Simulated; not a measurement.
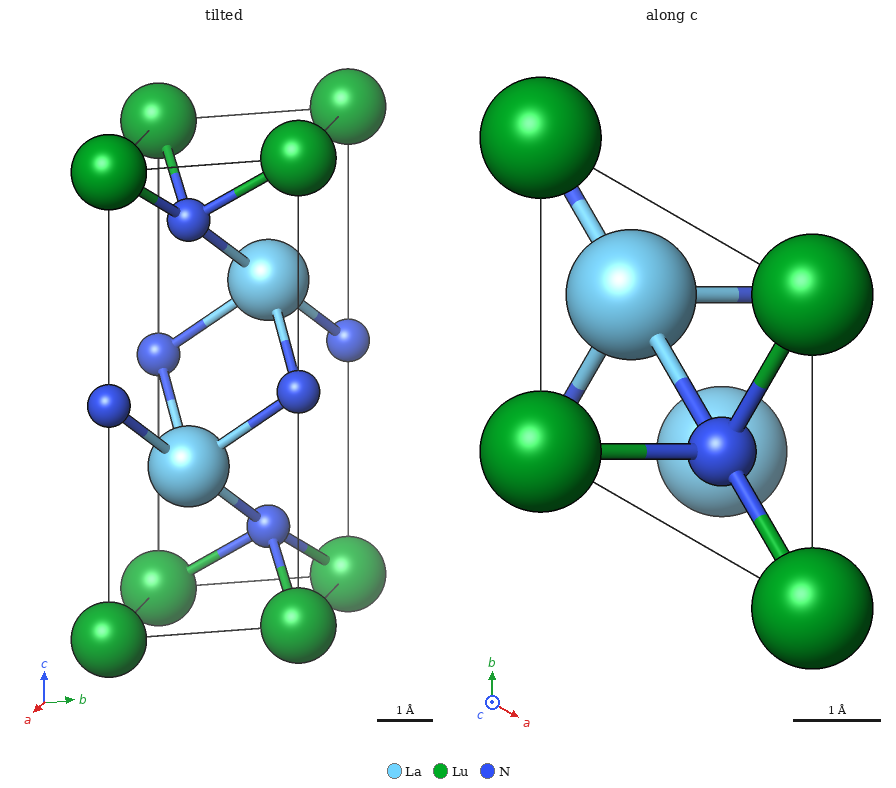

We look at a ball-and-stick model of the crystal slightly off an axis and along the c axis. The conventional unit cell is outlined; an atom on or near a face, edge or corner is repeated at each equivalent position.

La$_{2}$LuN$_{3}$, space group P-3m1 (No. 164), a = 3.619 Å, b = 3.619 Å, c = 8.938 Å, α = 90.00°, β = 90.00°, γ = 120.00°. Starting structure: a structure type filled with these elements by a generator (whether the compound takes this form wasn't checked). Earlier steps of the study, as a rule a relaxation of our own, may have changed the cell and positions, so they can lie some per cent off the listed ones. The program was used for an electronic-structure calculation on it.

This one geometry was computed with an electronic-structure code (DFT, plane waves, PAW) at four levels of theory: PBE with spin-orbit coupling, PBE, PBEsol and r2SCAN.

Which level gives the highest pressure at this volume, and what does that say about its equilibrium volume?

Highest: PBE with spin-orbit coupling (-0.1 GPa) and PBE (0.0 GPa), which points to the largest equilibrium volume. Lowest, with the smallest volume: PBEsol (-4.7 GPa). Levels within 0.5 GPa of each other can't be told apart.

How does the band gap change with the level of theory?

PBE with spin-orbit coupling: a gap of 0.17 eV, direct; PBEsol: a gap of 0.17 eV, indirect; PBE: a gap of 0.24 eV, indirect; r2SCAN: a gap of 0.53 eV, indirect.

Collect the results in a table.

| level | cutoff (eV) | k-mesh of the run's cell | gap (eV) | pressure (GPa) |
| --- | --- | --- | --- | --- |
| PBE with spin-orbit coupling | 420 | 12×12×4 | 0.17 | -0.1 |
| PBE | 420 | 12×12×4 | 0.24 | 0.0 |
| PBEsol | 420 | 12×12×4 | 0.17 | -4.7 |
| r2SCAN | 500 | 12×12×4 | 0.53 | -1.1 |

Gaps are taken on the k-mesh, the band path or extra points of each run.

Wall time of the runs with 6 atoms in the input: PBE single point, 25 s; PBEsol single point, 28 s; r2SCAN single point, 40 s; PBE single point with spin-orbit coupling, 1.8 min. They ran on 4 threads of Arm Neoverse V1. Launch command: `dft run input.yaml --threads 4 --pin off --max-ram 8192MiB --backend cpu --events-out ev --progress --plain --runs-dir out`. This isn't a like-for-like benchmark. The hosts were shared with other jobs. The program was a development build.
